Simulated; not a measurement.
# O on Rh(111): the work function

The potential energy of an electron, averaged over planes parallel to the surface, for a clean slab of Rh(111) and one with O on its upper face (PBE). Zero is each slab's Fermi level.

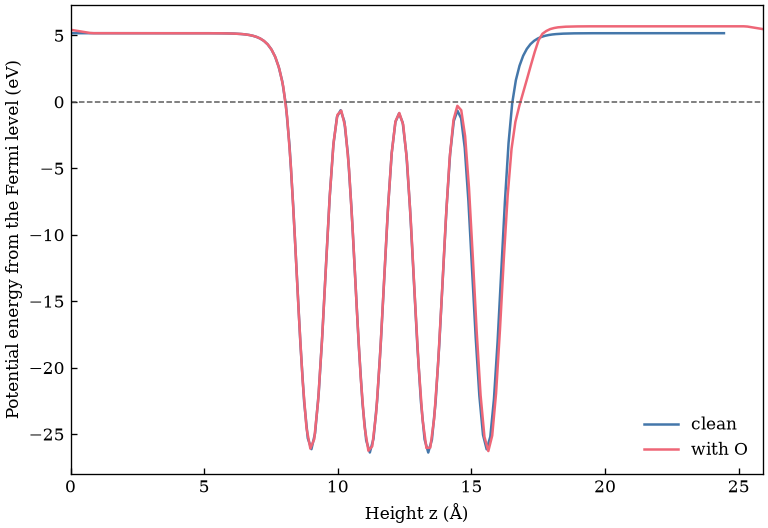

There is one O atom to 25.0 Å² of surface. O raises the work function of the covered face from 5.17 to 5.69 eV; the bare lower face of the same slab stays at 5.17 eV. A rise means that the layer carries a dipole with its negative end outwards, of 0.07 e Å for each adsorbate. The slopes at the cell's edges are the counter-step of the dipole correction.

Values given without a source come from calculations.

What the underlying runs cost (PBE, cutoff 420 eV), all on 4 threads of Intel Xeon Platinum 8488C (Sapphire Rapids), shared host:

| run | formula | atoms | k-mesh | wall time |
| --- | --- | --- | --- | --- |
| relaxation of atoms | Rh | 4 | 12×12×1 | 6.6 s |
| relaxation of atoms and DOS | Rh16O | 17 | 6×6×1 | 70 s |
